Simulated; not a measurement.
SnH₄SCl₂: molecular dynamics (part 1 of 4)

System: SnH₄SCl₂.
Method: RKS PBE0/def2-SVP.

It belongs to a series of runs on one base structure; here: dynamics from the highest image of the converged band. Figures and captions count atoms from 1; the log counts them from 0 in places.

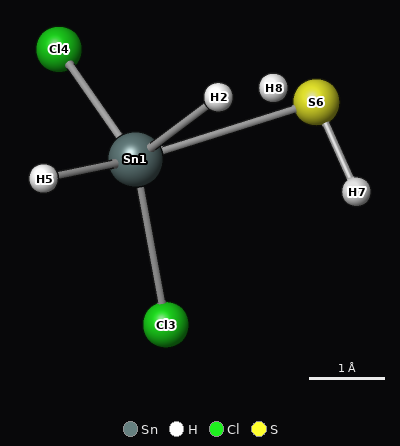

The starting structure (ball-and-stick view, seen at a tilt; atoms are numbered from 1 in the order of the input). Sticks mark near contacts. Bond lengths as drawn: Cl–Sn 2.35 to 2.36 Å, H–S 1.35 Å, H–Sn 1.72 to 2.00 Å and S–Sn 2.68 Å.

**The input**
```yaml
crystal:
  periodic: [false, false, false]
  atoms:
    - { symbol: Sn, position_ang: [0.243638, 0.210253, -0.023598] }
    - { symbol: H, position_ang: [-0.11769, 0.108608, 1.941374] }
    - { symbol: Cl, position_ang: [2.385859, -0.291481, -0.885254] }
    - { symbol: Cl, position_ang: [-1.138869, 1.648922, -1.266756] }
    - { symbol: H, position_ang: [-0.539539, -1.309638, -0.195297] }
    - { symbol: S, position_ang: [1.228794, 2.285137, 1.35309] }
    - { symbol: H, position_ang: [2.401143, 1.642319, 1.565192] }
    - { symbol: H, position_ang: [0.375565, 1.011579, 2.027749] }
basis:
  gaussian: { orbitals: def2-SVP }
hamiltonian:
  xc: pbe0
md:
  timestep: 0.5
  n_steps: 155
  ensemble: nve
  temperature: 100.0
  initial_velocities: maxwell_boltzmann
  seed: 2382
```

Hardware: 2 threads of Arm Neoverse V1, 24 GiB of memory available, shared host.

Launch command:
```bash
dft run input.yaml --threads 2 --pin off --max-ram 3072MiB --backend cpu --events-out ev --progress --plain --runs-dir out
```

**The program's output**
```
Engine: dft, aarch64-unknown-linux-gnu
Functional definition: PBE0
  parameter a = 0.25
  parameter kappa = 0.804
  parameter beta = 0.06672455060314922
  exchange = (1 - a)*pbe_x(kappa = kappa, mu = beta*pi^2/3) + a*exact_x
  correlation = pbe_c(beta = beta)
1100 factors; integrals over basis functions are off by at most 3.9e-4 eV
mean field evaluation 1: about -41753.1633 eV, gradient 2.0e1 eV
mean field evaluation 2: about -41752.4295 eV, gradient 2.6e1 eV
mean field evaluation 4: about -41754.2762 eV, gradient 8.8e-1 eV
mean field evaluation 8: about -41754.2798 eV, gradient 1.1e-2 eV
mean field -41754.27976492 eV, -1534.4414792935 hartree, gradient 4.4e-5 eV, S^2 0.000000; 0 other end points of the search recorded, 0 dependent functions left out
the calculation of the forces begins
reference -41754.27979288 eV, -1534.4414803209 hartree; 38, 38 occupied and 62, 62 virtual orbitals, 1100 factors
md step     0: t =     0.00 fs  T =   100.0 K  F+E_penalty+E_count = -41754.27976492 eV  E_kin = 0.077556 eV  conserved = -41754.20220892 eV  (24 SCF iters)
these checks for a lower state are left out or cut short: starts, cluster_reference, orbital_swaps, neighbouring_geometries, increment
1100 factors; integrals over basis functions are off by at most 3.9e-4 eV
mean field evaluation 16: about -41754.2782 eV, gradient 1.6e-3 eV
mean field -41754.27933357 eV, -1534.4414634415 hartree, gradient 1.3e-5 eV, S^2 0.000000; 0 other end points of the search recorded, 0 dependent functions left out
the calculation of the forces begins
reference -41754.27936152 eV, -1534.4414644689 hartree; 38, 38 occupied and 62, 62 virtual orbitals, 1100 factors
md step     1: t =     0.50 fs  T =    99.4 K  F+E_penalty+E_count = -41754.27933357 eV  E_kin = 0.077127 eV  conserved = -41754.20220659 eV  (28 SCF iters)
[... from here on the SCF iterations and repeated set-up lines of each step are left out, up to the last step ...]
md step     2: t =     1.00 fs  T =    98.0 K  F+E_penalty+E_count = -41754.27818970 eV  E_kin = 0.075994 eV  conserved = -41754.20219613 eV  (29 SCF iters)
md step     3: t =     1.50 fs  T =    95.8 K  F+E_penalty+E_count = -41754.27651580 eV  E_kin = 0.074337 eV  conserved = -41754.20217870 eV  (29 SCF iters)
md step     4: t =     2.00 fs  T =    93.4 K  F+E_penalty+E_count = -41754.27460662 eV  E_kin = 0.072450 eV  conserved = -41754.20215628 eV  (29 SCF iters)
md step     5: t =     2.50 fs  T =    91.2 K  F+E_penalty+E_count = -41754.27283888 eV  E_kin = 0.070708 eV  conserved = -41754.20213091 eV  (28 SCF iters)
md step     6: t =     3.00 fs  T =    89.7 K  F+E_penalty+E_count = -41754.27163918 eV  E_kin = 0.069535 eV  conserved = -41754.20210445 eV  (29 SCF iters)
md step     7: t =     3.50 fs  T =    89.5 K  F+E_penalty+E_count = -41754.27145399 eV  E_kin = 0.069375 eV  conserved = -41754.20207854 eV  (29 SCF iters)
md step     8: t =     4.00 fs  T =    91.1 K  F+E_penalty+E_count = -41754.27272443 eV  E_kin = 0.070670 eV  conserved = -41754.20205438 eV  (29 SCF iters)
md step     9: t =     4.50 fs  T =    95.2 K  F+E_penalty+E_count = -41754.27586814 eV  E_kin = 0.073835 eV  conserved = -41754.20203265 eV  (29 SCF iters)
md step    10: t =     5.00 fs  T =   102.2 K  F+E_penalty+E_count = -41754.28126870 eV  E_kin = 0.079255 eV  conserved = -41754.20201371 eV  (29 SCF iters)
md step    11: t =     5.50 fs  T =   112.5 K  F+E_penalty+E_count = -41754.28927141 eV  E_kin = 0.087274 eV  conserved = -41754.20199755 eV  (28 SCF iters)
md step    12: t =     6.00 fs  T =   126.6 K  F+E_penalty+E_count = -41754.30018413 eV  E_kin = 0.098200 eV  conserved = -41754.20198428 eV  (27 SCF iters)
md step    13: t =     6.50 fs  T =   144.8 K  F+E_penalty+E_count = -41754.31427942 eV  E_kin = 0.112306 eV  conserved = -41754.20197382 eV  (28 SCF iters)
md step    14: t =     7.00 fs  T =   167.4 K  F+E_penalty+E_count = -41754.33179674 eV  E_kin = 0.129830 eV  conserved = -41754.20196627 eV  (27 SCF iters)
md step    15: t =     7.50 fs  T =   194.7 K  F+E_penalty+E_count = -41754.35294189 eV  E_kin = 0.150980 eV  conserved = -41754.20196203 eV  (28 SCF iters)
md step    16: t =     8.00 fs  T =   226.8 K  F+E_penalty+E_count = -41754.37788293 eV  E_kin = 0.175921 eV  conserved = -41754.20196175 eV  (28 SCF iters)
md step    17: t =     8.50 fs  T =   264.0 K  F+E_penalty+E_count = -41754.40674296 eV  E_kin = 0.204777 eV  conserved = -41754.20196578 eV  (25 SCF iters)
md step    18: t =     9.00 fs  T =   306.4 K  F+E_penalty+E_count = -41754.43959229 eV  E_kin = 0.237618 eV  conserved = -41754.20197441 eV  (29 SCF iters)
md step    19: t =     9.50 fs  T =   353.9 K  F+E_penalty+E_count = -41754.47644018 eV  E_kin = 0.274452 eV  conserved = -41754.20198790 eV  (29 SCF iters)
md step    20: t =    10.00 fs  T =   406.4 K  F+E_penalty+E_count = -41754.51722631 eV  E_kin = 0.315220 eV  conserved = -41754.20200653 eV  (29 SCF iters)
md step    21: t =    10.50 fs  T =   463.9 K  F+E_penalty+E_count = -41754.56181028 eV  E_kin = 0.359779 eV  conserved = -41754.20203095 eV  (29 SCF iters)
md step    22: t =    11.00 fs  T =   525.9 K  F+E_penalty+E_count = -41754.60995610 eV  E_kin = 0.407895 eV  conserved = -41754.20206156 eV  (29 SCF iters)
md step    23: t =    11.50 fs  T =   592.1 K  F+E_penalty+E_count = -41754.66131520 eV  E_kin = 0.459216 eV  conserved = -41754.20209903 eV  (29 SCF iters)
md step    24: t =    12.00 fs  T =   661.8 K  F+E_penalty+E_count = -41754.71541164 eV  E_kin = 0.513268 eV  conserved = -41754.20214322 eV  (29 SCF iters)
md step    25: t =    12.50 fs  T =   734.2 K  F+E_penalty+E_count = -41754.77164198 eV  E_kin = 0.569449 eV  conserved = -41754.20219278 eV  (29 SCF iters)
md step    26: t =    13.00 fs  T =   808.5 K  F+E_penalty+E_count = -41754.82929720 eV  E_kin = 0.627052 eV  conserved = -41754.20224494 eV  (29 SCF iters)
md step    27: t =    13.50 fs  T =   883.6 K  F+E_penalty+E_count = -41754.88760651 eV  E_kin = 0.685310 eV  conserved = -41754.20229674 eV  (29 SCF iters)
md step    28: t =    14.00 fs  T =   958.6 K  F+E_penalty+E_count = -41754.94578847 eV  E_kin = 0.743443 eV  conserved = -41754.20234525 eV  (29 SCF iters)
md step    29: t =    14.50 fs  T =  1032.4 K  F+E_penalty+E_count = -41755.00309450 eV  E_kin = 0.800705 eV  conserved = -41754.20238927 eV  (29 SCF iters)
md step    30: t =    15.00 fs  T =  1104.2 K  F+E_penalty+E_count = -41755.05883004 eV  E_kin = 0.856401 eV  conserved = -41754.20242861 eV  (29 SCF iters)
md step    31: t =    15.50 fs  T =  1173.2 K  F+E_penalty+E_count = -41755.11235874 eV  E_kin = 0.909895 eV  conserved = -41754.20246342 eV  (30 SCF iters)
md step    32: t =    16.00 fs  T =  1238.6 K  F+E_penalty+E_count = -41755.16310312 eV  E_kin = 0.960610 eV  conserved = -41754.20249265 eV  (29 SCF iters)
md step    33: t =    16.50 fs  T =  1299.8 K  F+E_penalty+E_count = -41755.21056031 eV  E_kin = 1.008046 eV  conserved = -41754.20251404 eV  (29 SCF iters)
md step    34: t =    17.00 fs  T =  1356.2 K  F+E_penalty+E_count = -41755.25433857 eV  E_kin = 1.051814 eV  conserved = -41754.20252442 eV  (28 SCF iters)
md step    35: t =    17.50 fs  T =  1407.6 K  F+E_penalty+E_count = -41755.29420847 eV  E_kin = 1.091687 eV  conserved = -41754.20252108 eV  (25 SCF iters)
md step    36: t =    18.00 fs  T =  1454.0 K  F+E_penalty+E_count = -41755.33014759 eV  E_kin = 1.127644 eV  conserved = -41754.20250309 eV  (29 SCF iters)
md step    37: t =    18.50 fs  T =  1495.5 K  F+E_penalty+E_count = -41755.36235434 eV  E_kin = 1.159881 eV  conserved = -41754.20247300 eV  (29 SCF iters)
md step    38: t =    19.00 fs  T =  1532.8 K  F+E_penalty+E_count = -41755.39121218 eV  E_kin = 1.188776 eV  conserved = -41754.20243581 eV  (29 SCF iters)
md step    39: t =    19.50 fs  T =  1566.4 K  F+E_penalty+E_count = -41755.41721353 eV  E_kin = 1.214816 eV  conserved = -41754.20239757 eV  (29 SCF iters)
md step    40: t =    20.00 fs  T =  1596.9 K  F+E_penalty+E_count = -41755.44087114 eV  E_kin = 1.238509 eV  conserved = -41754.20236230 eV  (28 SCF iters)
md step    41: t =    20.50 fs  T =  1625.1 K  F+E_penalty+E_count = -41755.46265545 eV  E_kin = 1.260324 eV  conserved = -41754.20233116 eV  (28 SCF iters)
md step    42: t =    21.00 fs  T =  1651.3 K  F+E_penalty+E_count = -41755.48297491 eV  E_kin = 1.280671 eV  conserved = -41754.20230368 eV  (28 SCF iters)
md step    43: t =    21.50 fs  T =  1676.1 K  F+E_penalty+E_count = -41755.50218717 eV  E_kin = 1.299908 eV  conserved = -41754.20227927 eV  (27 SCF iters)
md step    44: t =    22.00 fs  T =  1699.9 K  F+E_penalty+E_count = -41755.52061062 eV  E_kin = 1.318353 eV  conserved = -41754.20225761 eV  (27 SCF iters)
md step    45: t =    22.50 fs  T =  1723.0 K  F+E_penalty+E_count = -41755.53851670 eV  E_kin = 1.336275 eV  conserved = -41754.20224157 eV  (27 SCF iters)
md step    46: t =    23.00 fs  T =  1745.7 K  F+E_penalty+E_count = -41755.55609138 eV  E_kin = 1.353858 eV  conserved = -41754.20223369 eV  (28 SCF iters)
md step    47: t =    23.50 fs  T =  1768.0 K  F+E_penalty+E_count = -41755.57339414 eV  E_kin = 1.371159 eV  conserved = -41754.20223538 eV  (27 SCF iters)
md step    48: t =    24.00 fs  T =  1789.8 K  F+E_penalty+E_count = -41755.59033929 eV  E_kin = 1.388094 eV  conserved = -41754.20224490 eV  (28 SCF iters)
md step    49: t =    24.50 fs  T =  1810.9 K  F+E_penalty+E_count = -41755.60672266 eV  E_kin = 1.404465 eV  conserved = -41754.20225809 eV  (27 SCF iters)
md step    50: t =    25.00 fs  T =  1831.0 K  F+E_penalty+E_count = -41755.62228818 eV  E_kin = 1.420017 eV  conserved = -41754.20227077 eV  (27 SCF iters)
md step    51: t =    25.50 fs  T =  1849.7 K  F+E_penalty+E_count = -41755.63680410 eV  E_kin = 1.434527 eV  conserved = -41754.20227699 eV  (27 SCF iters)
md step    52: t =    26.00 fs  T =  1866.9 K  F+E_penalty+E_count = -41755.65013214 eV  E_kin = 1.447856 eV  conserved = -41754.20227619 eV  (27 SCF iters)
md step    53: t =    26.50 fs  T =  1882.5 K  F+E_penalty+E_count = -41755.66224759 eV  E_kin = 1.459978 eV  conserved = -41754.20226968 eV  (27 SCF iters)
md step    54: t =    27.00 fs  T =  1896.6 K  F+E_penalty+E_count = -41755.67321886 eV  E_kin = 1.470959 eV  conserved = -41754.20226033 eV  (25 SCF iters)
md step    55: t =    27.50 fs  T =  1909.5 K  F+E_penalty+E_count = -41755.68316073 eV  E_kin = 1.480910 eV  conserved = -41754.20225060 eV  (28 SCF iters)
md step    56: t =    28.00 fs  T =  1921.1 K  F+E_penalty+E_count = -41755.69219720 eV  E_kin = 1.489956 eV  conserved = -41754.20224099 eV  (27 SCF iters)
md step    57: t =    28.50 fs  T =  1931.8 K  F+E_penalty+E_count = -41755.70045905 eV  E_kin = 1.498230 eV  conserved = -41754.20222911 eV  (28 SCF iters)
md step    58: t =    29.00 fs  T =  1941.7 K  F+E_penalty+E_count = -41755.70811527 eV  E_kin = 1.505902 eV  conserved = -41754.20221336 eV  (27 SCF iters)
md step    59: t =    29.50 fs  T =  1951.1 K  F+E_penalty+E_count = -41755.71539736 eV  E_kin = 1.513202 eV  conserved = -41754.20219491 eV  (27 SCF iters)
md step    60: t =    30.00 fs  T =  1960.4 K  F+E_penalty+E_count = -41755.72258027 eV  E_kin = 1.520402 eV  conserved = -41754.20217803 eV  (23 SCF iters)
md step    61: t =    30.50 fs  T =  1969.9 K  F+E_penalty+E_count = -41755.72991853 eV  E_kin = 1.527751 eV  conserved = -41754.20216768 eV  (24 SCF iters)
md step    62: t =    31.00 fs  T =  1979.7 K  F+E_penalty+E_count = -41755.73757134 eV  E_kin = 1.535405 eV  conserved = -41754.20216647 eV  (23 SCF iters)
md step    63: t =    31.50 fs  T =  1990.0 K  F+E_penalty+E_count = -41755.74555625 eV  E_kin = 1.543382 eV  conserved = -41754.20217463 eV  (23 SCF iters)
md step    64: t =    32.00 fs  T =  2000.6 K  F+E_penalty+E_count = -41755.75374681 eV  E_kin = 1.551557 eV  conserved = -41754.20218939 eV  (23 SCF iters)
md step    65: t =    32.50 fs  T =  2011.1 K  F+E_penalty+E_count = -41755.76191694 eV  E_kin = 1.559711 eV  conserved = -41754.20220620 eV  (23 SCF iters)
md step    66: t =    33.00 fs  T =  2021.2 K  F+E_penalty+E_count = -41755.76981586 eV  E_kin = 1.567597 eV  conserved = -41754.20221876 eV  (24 SCF iters)
md step    67: t =    33.50 fs  T =  2030.8 K  F+E_penalty+E_count = -41755.77725267 eV  E_kin = 1.575028 eV  conserved = -41754.20222493 eV  (24 SCF iters)
md step    68: t =    34.00 fs  T =  2039.7 K  F+E_penalty+E_count = -41755.78413588 eV  E_kin = 1.581910 eV  conserved = -41754.20222554 eV  (23 SCF iters)
md step    69: t =    34.50 fs  T =  2047.9 K  F+E_penalty+E_count = -41755.79045545 eV  E_kin = 1.588231 eV  conserved = -41754.20222458 eV  (23 SCF iters)
md step    70: t =    35.00 fs  T =  2055.3 K  F+E_penalty+E_count = -41755.79622847 eV  E_kin = 1.594004 eV  conserved = -41754.20222437 eV  (23 SCF iters)
md step    71: t =    35.50 fs  T =  2062.0 K  F+E_penalty+E_count = -41755.80146591 eV  E_kin = 1.599242 eV  conserved = -41754.20222381 eV  (23 SCF iters)
md step    72: t =    36.00 fs  T =  2068.1 K  F+E_penalty+E_count = -41755.80618565 eV  E_kin = 1.603965 eV  conserved = -41754.20222061 eV  (23 SCF iters)
md step    73: t =    36.50 fs  T =  2073.7 K  F+E_penalty+E_count = -41755.81045267 eV  E_kin = 1.608241 eV  conserved = -41754.20221150 eV  (23 SCF iters)
md step    74: t =    37.00 fs  T =  2078.8 K  F+E_penalty+E_count = -41755.81441867 eV  E_kin = 1.612222 eV  conserved = -41754.20219701 eV  (23 SCF iters)
md step    75: t =    37.50 fs  T =  2083.8 K  F+E_penalty+E_count = -41755.81831957 eV  E_kin = 1.616139 eV  conserved = -41754.20218020 eV  (25 SCF iters)
md step    76: t =    38.00 fs  T =  2089.2 K  F+E_penalty+E_count = -41755.82242898 eV  E_kin = 1.620263 eV  conserved = -41754.20216572 eV  (24 SCF iters)
md step    77: t =    38.50 fs  T =  2095.0 K  F+E_penalty+E_count = -41755.82698377 eV  E_kin = 1.624826 eV  conserved = -41754.20215761 eV  (23 SCF iters)
md step    78: t =    39.00 fs  T =  2101.7 K  F+E_penalty+E_count = -41755.83211627 eV  E_kin = 1.629958 eV  conserved = -41754.20215836 eV  (23 SCF iters)
md step    79: t =    39.50 fs  T =  2109.0 K  F+E_penalty+E_count = -41755.83782038 eV  E_kin = 1.635653 eV  conserved = -41754.20216696 eV  (23 SCF iters)
md step    80: t =    40.00 fs  T =  2116.9 K  F+E_penalty+E_count = -41755.84396607 eV  E_kin = 1.641786 eV  conserved = -41754.20218028 eV  (28 SCF iters)
md step    81: t =    40.50 fs  T =  2125.1 K  F+E_penalty+E_count = -41755.85034793 eV  E_kin = 1.648153 eV  conserved = -41754.20219493 eV  (28 SCF iters)
md step    82: t =    41.00 fs  T =  2133.3 K  F+E_penalty+E_count = -41755.85673866 eV  E_kin = 1.654529 eV  conserved = -41754.20220943 eV  (28 SCF iters)
md step    83: t =    41.50 fs  T =  2141.3 K  F+E_penalty+E_count = -41755.86291495 eV  E_kin = 1.660690 eV  conserved = -41754.20222466 eV  (28 SCF iters)
md step    84: t =    42.00 fs  T =  2148.7 K  F+E_penalty+E_count = -41755.86864884 eV  E_kin = 1.666408 eV  conserved = -41754.20224100 eV  (28 SCF iters)
md step    85: t =    42.50 fs  T =  2155.1 K  F+E_penalty+E_count = -41755.87369319 eV  E_kin = 1.671434 eV  conserved = -41754.20225880 eV  (23 SCF iters)
md step    86: t =    43.00 fs  T =  2160.4 K  F+E_penalty+E_count = -41755.87778178 eV  E_kin = 1.675506 eV  conserved = -41754.20227540 eV  (23 SCF iters)
md step    87: t =    43.50 fs  T =  2164.1 K  F+E_penalty+E_count = -41755.88067129 eV  E_kin = 1.678385 eV  conserved = -41754.20228591 eV  (23 SCF iters)
md step    88: t =    44.00 fs  T =  2166.1 K  F+E_penalty+E_count = -41755.88221591 eV  E_kin = 1.679930 eV  conserved = -41754.20228562 eV  (23 SCF iters)
md step    89: t =    44.50 fs  T =  2166.4 K  F+E_penalty+E_count = -41755.88243609 eV  E_kin = 1.680163 eV  conserved = -41754.20227350 eV  (23 SCF iters)
md step    90: t =    45.00 fs  T =  2165.2 K  F+E_penalty+E_count = -41755.88153396 eV  E_kin = 1.679281 eV  conserved = -41754.20225328 eV  (23 SCF iters)
md step    91: t =    45.50 fs  T =  2163.1 K  F+E_penalty+E_count = -41755.87983933 eV  E_kin = 1.677608 eV  conserved = -41754.20223097 eV  (23 SCF iters)
md step    92: t =    46.00 fs  T =  2160.4 K  F+E_penalty+E_count = -41755.87771541 eV  E_kin = 1.675503 eV  conserved = -41754.20221284 eV  (23 SCF iters)
md step    93: t =    46.50 fs  T =  2157.5 K  F+E_penalty+E_count = -41755.87545800 eV  E_kin = 1.673254 eV  conserved = -41754.20220407 eV  (23 SCF iters)
md step    94: t =    47.00 fs  T =  2154.6 K  F+E_penalty+E_count = -41755.87321952 eV  E_kin = 1.671014 eV  conserved = -41754.20220528 eV  (23 SCF iters)
md step    95: t =    47.50 fs  T =  2151.7 K  F+E_penalty+E_count = -41755.87099502 eV  E_kin = 1.668781 eV  conserved = -41754.20221402 eV  (23 SCF iters)
md step    96: t =    48.00 fs  T =  2148.7 K  F+E_penalty+E_count = -41755.86866028 eV  E_kin = 1.666434 eV  conserved = -41754.20222673 eV  (26 SCF iters)
```

The PBE0/def2-SVP dynamics run behind this (8 atoms in its input) took 8.1 min on 2 threads of Arm Neoverse V1. The machine was shared with other jobs. The program was a development build.
